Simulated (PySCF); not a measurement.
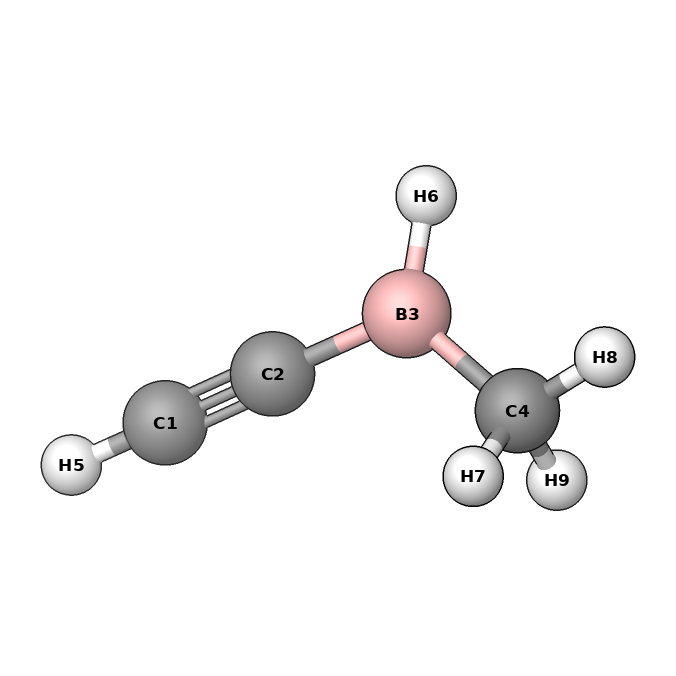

Computed geometry: GFN2-xTB optimisation. No frequency run is at hand to confirm it as a minimum. Level of theory: delta-SCF UKS SCAN, pcX-2 on the ionised atom, pcseg-1 elsewhere, spin-free X2C (PySCF 2.14.0).

Give the core-electron binding energies (to vacuum) of C1 1s, C2 1s, B3 1s, C4 1s.

```tsv
atom	level	binding energy (eV)
C1	1s	290.6
C2	1s	290.4
B3	1s	196.1
C4	1s	290.2
```

The geometry is semi-empirical. Around B such bond lengths and angles can be off by a tenth of an ångström or more and by several degrees, and values that hang on the shape move with them.

Time and hardware: the PySCF run behind this (9 atoms in its input) took 13 s (wall time) on one thread of Arm Neoverse V2, with a peak memory of 0.41 GiB. The host was shared with other jobs, which can slow a run.
